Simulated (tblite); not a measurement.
Run report: C3H11FGe2O2, geometry relaxation (part 1 of 4)

C3H11FGe2O2, SMILES FC(C[O][GeH3])C[O][GeH3], computed with GFN2-xTB geometry optimisation, gas phase (tblite 0.8.0).

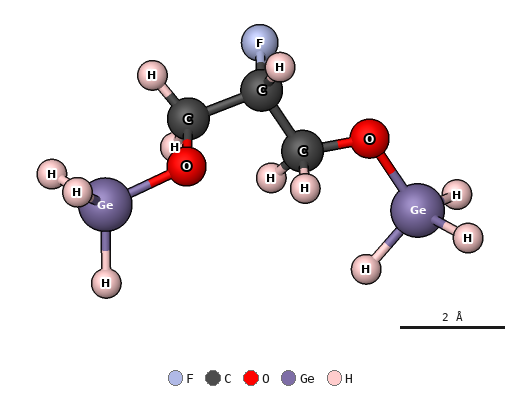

*The structure as given in the input (ball-and-stick view, seen at a tilt). Sticks mark near contacts.*

Bond lengths as drawn: C–C 1.49 to 1.53 Å, C–F 1.38 Å, C–H 1.10 to 1.12 Å, C–O 1.37 to 1.38 Å, Ge–H 1.53 to 1.56 Å and Ge–O 1.76 to 1.77 Å.

Input:
```
{"job": {"kind": "relax", "xc": "GFN2-xTB", "basis": "xTB"}, "charge": 0, "multiplicity": 1}
F      0.142100    -2.320300    -0.988200
C      0.087900    -1.453200     0.085100
C     -0.951600    -0.419500    -0.191900
O     -2.226600    -0.877900    -0.397900
Ge    -3.447900     0.343100    -0.719500
C      1.401000    -0.661600     0.089200
O      1.417800     0.221400     1.155500
Ge     2.871100     1.220700     1.305700
H     -0.054300    -1.987600     1.042600
H     -0.554400     0.223500    -0.999200
H     -1.009500     0.256200     0.702200
H     -4.319800    -0.053900    -1.948400
H     -2.716200     1.653400    -1.103700
H     -4.351500     0.661800     0.474700
H      1.424900    -0.043100    -0.834100
H      2.247100    -1.370300     0.111000
H      3.847700     0.853800     0.161700
H      2.547800     2.728100     1.094800
H      3.634600     1.034900     2.632600
```

The first line tells a small driver script what to run in tblite; the rest is the geometry in Å.

Hardware: 1 CPU thread, shared host.

Launch command:
```bash
OMP_NUM_THREADS=1 python <driver script> task.json out
```

Output:
```
step      E/eV     max force
  0    -782.13446    2.331
  1    -782.30345    0.859
  2    -782.40847    0.719
  3    -782.46271    0.539
  4    -782.48913    0.399
  5    -782.50696    0.233
  6    -782.51837    0.316
  7    -782.53015    0.248
  8    -782.54151    0.274
  9    -782.55253    0.236
 10    -782.56214    0.240
 11    -782.57198    0.234
 12    -782.58347    0.330
 13    -782.59731    0.336
 14    -782.61315    0.313
 15    -782.62959    0.312
 16    -782.64552    0.351
 17    -782.66271    0.345
 18    -782.68014    0.319
 19    -782.69116    0.196
 20    -782.69812    0.190
 21    -782.70568    0.201
 22    -782.71293    0.234
 23    -782.71916    0.204
 24    -782.72400    0.140
 25    -782.72794    0.137
 26    -782.73211    0.153
 27    -782.73728    0.153
 28    -782.74299    0.178
 29    -782.74820    0.196
 30    -782.75244    0.170
 31    -782.75583    0.162
 32    -782.75867    0.139
 33    -782.76120    0.167
 34    -782.76363    0.144
 35    -782.76613    0.141
 36    -782.76883    0.131
 37    -782.77178    0.131
 38    -782.77467    0.117
 39    -782.77780    0.136
 40    -782.78105    0.128
 41    -782.78434    0.131
 42    -782.78781    0.133
 43    -782.79137    0.175
 44    -782.79515    0.219
 45    -782.79892    0.160
 46    -782.80285    0.133
 47    -782.80629    0.149
 48    -782.80978    0.141
 49    -782.81321    0.121
 50    -782.81660    0.107
 51    -782.81954    0.125
 52    -782.82244    0.135
 53    -782.82546    0.143
 54    -782.82878    0.150
 55    -782.83213    0.129
 56    -782.83539    0.164
 57    -782.83866    0.147
 58    -782.84353    0.225
 59    -782.84907    0.215
 60    -782.85597    0.254
 61    -782.86221    0.227
 62    -782.87059    0.275
 63    -782.87820    0.266
 64    -782.88857    0.335
 65    -782.89472    0.331
 66    -782.90213    0.289
 67    -782.90840    0.311
 68    -782.91552    0.224
 69    -782.92115    0.191
 70    -782.92496    0.129
 71    -782.92823    0.156
 72    -782.93151    0.154
 73    -782.93473    0.134
 74    -782.93804    0.160
 75    -782.94200    0.175
 76    -782.94623    0.131
 77    -782.95009    0.126
 78    -782.95347    0.143
 79    -782.95687    0.132
 80    -782.96082    0.135
 81    -782.96538    0.161
 82    -782.96935    0.141
 83    -782.97313    0.130
 84    -782.97642    0.140
 85    -782.98268    0.177
 86    -782.99164    0.223
 87    -783.00342    0.248
 88    -783.01280    0.204
 89    -783.01692    0.254
 90    -783.02138    0.170
 91    -783.02571    0.130
 92    -783.03207    0.097
 93    -783.04015    0.126
 94    -783.04577    0.186
 95    -783.05121    0.195
 96    -783.05652    0.153
 97    -783.06567    0.135
 98    -783.06876    0.121
 99    -783.07252    0.137
100    -783.07573    0.165
101    -783.07952    0.161
102    -783.08298    0.129
103    -783.08626    0.114
104    -783.08970    0.131
105    -783.09383    0.148
106    -783.09790    0.114
107    -783.10107    0.110
108    -783.10384    0.127
109    -783.10746    0.151
110    -783.11311    0.205
111    -783.12105    0.270
112    -783.12985    0.259
113    -783.13803    0.215
114    -783.14405    0.134
115    -783.14811    0.104
116    -783.15123    0.102
117    -783.15335    0.083
118    -783.15441    0.075
119    -783.15510    0.067
120    -783.15594    0.071
121    -783.15711    0.093
122    -783.15917    0.091
123    -783.16123    0.099
124    -783.16288    0.089
125    -783.16436    0.072
126    -783.16568    0.079
127    -783.16679    0.063
128    -783.16793    0.090
129    -783.16926    0.100
130    -783.17083    0.084
131    -783.17237    0.082
132    -783.17371    0.070
133    -783.17481    0.086
134    -783.17581    0.080
135    -783.17668    0.061
136    -783.17743    0.063
137    -783.17812    0.060
138    -783.17884    0.062
139    -783.17961    0.065
140    -783.18049    0.060
141    -783.18139    0.068
142    -783.18222    0.059
143    -783.18277    0.047
144    -783.18310    0.043
145    -783.18335    0.041
146    -783.18368    0.040
147    -783.18406    0.041
148    -783.18440    0.037
149    -783.18458    0.022
150    -783.18467    0.015
151    -783.18471    0.016
152    -783.18475    0.015
153    -783.18479    0.016
154    -783.18483    0.017
155    -783.18488    0.017
156    -783.18493    0.016
157    -783.18496    0.014
158    -783.18499    0.013
159    -783.18503    0.015
160    -783.18507    0.017
161    -783.18514    0.026
162    -783.18525    0.031
163    -783.18543    0.028
164    -783.18568    0.033
165    -783.18599    0.041
166    -783.18633    0.045
167    -783.18673    0.045
168    -783.18727    0.056
169    -783.18800    0.067
170    -783.18881    0.065
171    -783.18955    0.062
172    -783.19000    0.049
173    -783.18998    0.066
174    -783.19032    0.027
175    -783.19039    0.019
176    -783.19048    0.015
177    -783.19057    0.015
178    -783.19062    0.016
179    -783.19071    0.018
180    -783.19077    0.019
181    -783.19083    0.015
182    -783.19088    0.013
183    -783.19093    0.013
184    -783.19097    0.014
185    -783.19101    0.015
186    -783.19105    0.014
187    -783.19110    0.015
188    -783.19116    0.022
189    -783.19123    0.022
190    -783.19133    0.037
191    -783.19142    0.029
192    -783.19167    0.031
193    -783.19179    0.032
194    -783.19208    0.041
195    -783.19239    0.037
196    -783.19253    0.021
197    -783.19267    0.025
198    -783.19273    0.028
199    -783.19282    0.030
200    -783.19288    0.017
201    -783.19293    0.011
202    -783.19296    0.010
203    -783.19298    0.009
```

Trajectory as extended XYZ (Å, eV, eV/Å), 43 of the 204 frames kept, from step=0 to step=203:
```
19
Properties=species:S:1:pos:R:3:forces:R:3 step=0 energy=-782.13446
F     0.1421   -2.3203   -0.9882    0.0560  -0.2820   0.4070
C     0.0879   -1.4532    0.0851    0.5600   0.1270  -0.1220
C    -0.9516   -0.4195   -0.1919   -0.0640   1.9480   1.2780
O    -2.2266   -0.8779   -0.3979   -1.1000  -0.6270  -0.6350
Ge   -3.4479    0.3431   -0.7195   -0.7470   0.6370  -0.7590
C     1.4010   -0.6616    0.0892    0.2420  -0.3520  -0.7250
O     1.4178    0.2214    1.1555    0.3260   0.3470   0.9410
Ge    2.8711    1.2207    1.3057    0.9000   0.8490  -0.0700
H    -0.0543   -1.9876    1.0426   -0.0520  -0.1130  -0.5770
H    -0.5544    0.2235   -0.9992   -0.4480  -0.2650  -0.1850
H    -1.0095    0.2562    0.7022    0.5760  -0.2920  -0.2790
H    -4.3198   -0.0539   -1.9484    0.4400  -0.0490   0.6350
H    -2.7162    1.6534   -1.1037   -0.1300  -0.4140   0.1580
H    -4.3515    0.6618    0.4747    0.2970  -0.2420  -0.1420
H     1.4249   -0.0431   -0.8341    0.2470  -0.7260   0.0120
H     2.2471   -1.3703    0.1110   -0.1400   0.1960  -0.1010
H     3.8477    0.8538    0.1617   -0.3740  -0.0330   0.3230
H     2.5478    2.7281    1.0948   -0.0990  -0.6450   0.1790
H     3.6346    1.0349    2.6326   -0.4900  -0.0640  -0.3390
19
Properties=species:S:1:pos:R:3:forces:R:3 step=5 energy=-782.50696
F     0.1419   -2.3348   -0.9486    0.0200   0.1080  -0.0380
C     0.0920   -1.4169    0.0787    0.0270  -0.0120   0.0410
C    -0.9831   -0.3686   -0.1620    0.0980   0.2030   0.0600
O    -2.2704   -0.8629   -0.4379   -0.0370   0.1160   0.0950
Ge   -3.4928    0.3845   -0.7580    0.0610  -0.0890   0.0210
C     1.4229   -0.6568    0.0925    0.0440  -0.1280  -0.1540
O     1.4871    0.2277    1.1895    0.1820  -0.0320  -0.0540
Ge    2.9320    1.2685    1.3001   -0.0680  -0.0830  -0.0280
H    -0.0597   -1.9973    0.9903   -0.0920   0.0180   0.1210
H    -0.6183    0.2172   -1.0157   -0.1670   0.1460  -0.0120
H    -0.9693    0.2746    0.7329   -0.0440  -0.0700  -0.1610
H    -4.2981   -0.0750   -1.9114   -0.1070  -0.1720  -0.0870
H    -2.7259    1.6232   -1.0935    0.0290   0.1350  -0.0570
H    -4.3213    0.6343    0.4597   -0.0230  -0.0580   0.1040
H     1.4646   -0.1021   -0.8552    0.1660  -0.0500   0.0100
H     2.2551   -1.3682    0.1040   -0.0400  -0.0830   0.0530
H     3.8217    0.8470    0.1823    0.1390  -0.0420  -0.1250
H     2.5267    2.6870    1.1133   -0.1420   0.1230   0.0350
H     3.5852    1.0281    2.6114   -0.0470  -0.0330   0.1750
19
Properties=species:S:1:pos:R:3:forces:R:3 step=10 energy=-782.56214
F     0.1397   -2.3083   -0.9507   -0.1060  -0.0200  -0.0620
C     0.0925   -1.3960    0.0804   -0.0660   0.0820  -0.1220
C    -0.9786   -0.3319   -0.1629   -0.0630  -0.1000  -0.0630
O    -2.2753   -0.8324   -0.4106    0.0700  -0.0200   0.0510
Ge   -3.5072    0.3874   -0.7712    0.0020  -0.0160   0.0930
C     1.4486   -0.6825    0.0786    0.0480   0.0210   0.1250
O     1.5503    0.2009    1.1730   -0.0490   0.0030  -0.0010
Ge    2.9555    1.2752    1.2915    0.0100  -0.0350   0.0230
H    -0.0893   -1.9782    0.9969    0.0190   0.1950  -0.1390
H    -0.6764    0.2708   -1.0273    0.1870   0.0240   0.0570
H    -0.9668    0.2941    0.7296    0.0350   0.1740   0.1010
H    -4.3167   -0.1369   -1.9129    0.0260  -0.0250   0.0740
H    -2.7341    1.6451   -1.1089   -0.1630  -0.0800  -0.0430
H    -4.3149    0.6042    0.4802    0.0010   0.0010  -0.0830
H     1.5317   -0.1392   -0.8710    0.0180  -0.0550  -0.0220
H     2.2544   -1.4176    0.1154    0.0010  -0.2130  -0.0150
H     3.8554    0.8416    0.1619    0.0420   0.1370   0.1140
H     2.4768    2.6943    1.1329    0.0260  -0.1200   0.0000
H     3.5445    1.0188    2.6474   -0.0380   0.0460  -0.0880
19
Properties=species:S:1:pos:R:3:forces:R:3 step=14 energy=-782.61315
F     0.0987   -2.2786   -0.9792   -0.1270   0.1070   0.0380
C     0.0896   -1.3547    0.0460    0.0310  -0.0180   0.0830
C    -0.9739   -0.2840   -0.1644    0.1600   0.2460   0.0960
O    -2.2625   -0.8163   -0.3640    0.0360   0.2630  -0.1660
Ge   -3.5244    0.3751   -0.7657    0.0960  -0.2080   0.0460
C     1.4867   -0.7238    0.0739   -0.1030  -0.0750  -0.1710
O     1.5910    0.1683    1.1568    0.1530  -0.0750  -0.0450
Ge    2.9780    1.2734    1.2894   -0.2180  -0.1260   0.0160
H    -0.1184   -1.8970    0.9706    0.0030  -0.1820   0.0430
H    -0.6697    0.3366   -1.0191   -0.0320  -0.0520  -0.0260
H    -0.9535    0.3551    0.7336    0.0900  -0.1060  -0.1210
H    -4.3248   -0.2103   -1.8831    0.0210  -0.0070   0.0560
H    -2.8006    1.6454   -1.1436   -0.1120  -0.0750  -0.0380
H    -4.3175    0.5767    0.4841   -0.1010   0.0550   0.0300
H     1.6122   -0.1979   -0.8835    0.1110  -0.0780   0.0300
H     2.2366   -1.5327    0.1274   -0.1830   0.2040   0.0570
H     3.9133    0.8867    0.1778    0.0430   0.1090   0.1020
H     2.4340    2.6625    1.1515    0.0340   0.0070  -0.0560
H     3.4954    1.0247    2.6637    0.1000   0.0140   0.0250
19
Properties=species:S:1:pos:R:3:forces:R:3 step=19 energy=-782.69116
F    -0.0373   -2.1820   -1.0242   -0.0670   0.0110  -0.0540
C     0.0793   -1.2795    0.0099   -0.0270  -0.0520  -0.0260
C    -0.9198   -0.1451   -0.1624   -0.0350  -0.1150  -0.0760
O    -2.2005   -0.7060   -0.3296   -0.0300  -0.0100  -0.0240
Ge   -3.5566    0.3157   -0.7420   -0.1070   0.1610   0.0330
C     1.5322   -0.8155    0.0309    0.0560   0.0100   0.1320
O     1.7086    0.0580    1.1148   -0.0210   0.0210   0.1180
Ge    2.9766    1.2487    1.2986    0.0890   0.0870   0.0650
H    -0.1713   -1.8165    0.9325    0.0620  -0.1040  -0.0390
H    -0.6591    0.4651   -1.0322    0.1340   0.0410  -0.0310
H    -0.8811    0.4704    0.7385    0.1150   0.1040   0.0360
H    -4.3334   -0.3699   -1.8043   -0.0340  -0.1470  -0.0360
H    -2.9786    1.6135   -1.2260   -0.0360   0.0690  -0.0430
H    -4.3585    0.5403    0.5008   -0.0530   0.0150   0.0390
H     1.8066   -0.3441   -0.9201   -0.1670  -0.0510  -0.0250
H     2.1544   -1.7032    0.1674    0.1190  -0.1000  -0.0670
H     4.0371    1.0178    0.2564   -0.0280   0.0160   0.0690
H     2.3571    2.6029    1.1627   -0.0480   0.0760  -0.0910
H     3.4345    1.0387    2.7005    0.0770  -0.0320   0.0210
19
Properties=species:S:1:pos:R:3:forces:R:3 step=24 energy=-782.72400
F    -0.0862   -2.1554   -1.0510    0.1400   0.0020  -0.0040
C     0.0735   -1.2833    0.0046    0.0330  -0.0210   0.0060
C    -0.9004   -0.1227   -0.1676    0.0460   0.0050   0.0320
O    -2.1910   -0.6601   -0.3405    0.0010   0.1220   0.0600
Ge   -3.5875    0.3261   -0.7340    0.0090   0.0150  -0.0800
C     1.5409   -0.8428    0.0421   -0.0320  -0.0480  -0.0640
O     1.7301    0.0316    1.1298    0.0590  -0.0810  -0.0760
Ge    2.9760    1.2609    1.3211   -0.0240   0.0000  -0.0260
H    -0.1664   -1.8459    0.9140   -0.1000  -0.0150  -0.0210
H    -0.6090    0.4836   -1.0367    0.0160  -0.0910   0.0200
H    -0.8298    0.5059    0.7274   -0.0310  -0.0180  -0.0050
H    -4.3361   -0.4376   -1.7811    0.0380  -0.0080   0.1140
H    -3.0402    1.6258   -1.2602   -0.0970   0.0380  -0.0120
H    -4.3929    0.5469    0.5168    0.0290   0.0020  -0.0450
H     1.7957   -0.3846   -0.9225   -0.0230   0.0490   0.0840
H     2.1593   -1.7435    0.1611   -0.0170   0.0840   0.0080
H     4.0595    1.0587    0.3009    0.0000  -0.0250  -0.0100
H     2.3360    2.6085    1.1322   -0.0130  -0.0500   0.0240
H     3.4585    1.0372    2.7158   -0.0350   0.0410  -0.0040
19
Properties=species:S:1:pos:R:3:forces:R:3 step=29 energy=-782.74820
F    -0.1005   -2.1059   -1.0944    0.0440   0.0220  -0.0130
C     0.0720   -1.2688   -0.0115   -0.0450   0.0220   0.0380
C    -0.8598   -0.0663   -0.1621   -0.0100   0.0280  -0.0240
O    -2.1745   -0.5465   -0.3038    0.0230  -0.0740   0.0210
Ge   -3.6176    0.3373   -0.7421    0.0770  -0.0200   0.0850
C     1.5595   -0.9004    0.0353    0.0240   0.1040   0.0730
O     1.8193   -0.0469    1.1199   -0.0380   0.0330   0.1890
Ge    2.9775    1.2578    1.3267   -0.0080  -0.0750  -0.0300
H    -0.2226   -1.8439    0.8724    0.0100  -0.0400   0.0310
H    -0.5565    0.5106   -1.0427    0.0050   0.0330  -0.0400
H    -0.7687    0.5702    0.7258    0.1090  -0.0700  -0.0160
H    -4.3278   -0.5615   -1.6942    0.0280  -0.0080  -0.0270
H    -3.1923    1.6524   -1.3254   -0.0640   0.0460  -0.0750
H    -4.4147    0.5383    0.5124   -0.0080   0.0540   0.0250
H     1.8361   -0.4454   -0.9190   -0.0090   0.0310  -0.0980
H     2.1408   -1.8199    0.1615   -0.0300  -0.0690  -0.0720
H     4.1136    1.1181    0.3543   -0.0050  -0.0150  -0.0480
H     2.2777    2.5720    1.1236   -0.0330  -0.0240  -0.0080
H     3.4288    1.0579    2.7356   -0.0720   0.0190  -0.0130
19
Properties=species:S:1:pos:R:3:forces:R:3 step=34 energy=-782.76363
F    -0.0649   -2.0952   -1.1058   -0.0370  -0.0330  -0.0310
C     0.0727   -1.2748   -0.0046    0.0260  -0.0360  -0.0440
C    -0.8449   -0.0670   -0.1641    0.0320  -0.0480  -0.0030
O    -2.1659   -0.5256   -0.2904    0.0140   0.0050   0.0060
Ge   -3.6086    0.3487   -0.7341   -0.0800   0.0440  -0.0120
C     1.5561   -0.8930    0.0508   -0.0150  -0.0300  -0.0020
O     1.8221   -0.0699    1.1584    0.0150  -0.0760  -0.0660
Ge    2.9709    1.2471    1.3228    0.0060   0.0200   0.0160
H    -0.2362   -1.8708    0.8633    0.0440   0.0530  -0.0240
H    -0.5317    0.4971   -1.0504   -0.0340   0.0280  -0.0110
H    -0.7220    0.5605    0.7222    0.0300   0.0720   0.0520
H    -4.3072   -0.5829   -1.6680    0.0310   0.0160  -0.0010
H    -3.2544    1.6762   -1.3608   -0.0030  -0.0910   0.0010
H    -4.4186    0.5637    0.5135    0.0370   0.0360   0.0160
H     1.8091   -0.4268   -0.9112    0.0250   0.0740   0.1210
H     2.1345   -1.8210    0.1346    0.0180   0.0100   0.0060
H     4.1106    1.1137    0.3493   -0.0590  -0.0390  -0.0140
H     2.2593    2.5543    1.1113   -0.0290  -0.0180  -0.0390
H     3.4095    1.0749    2.7354   -0.0220   0.0140   0.0290
```

The GFN2-xTB geometry optimisation behind this (19 atoms in its input) needed 4.1 s of wall time on one thread of Intel Xeon Platinum 8259CL, with a peak memory of 0.18 GiB. The machine was shared with other jobs.
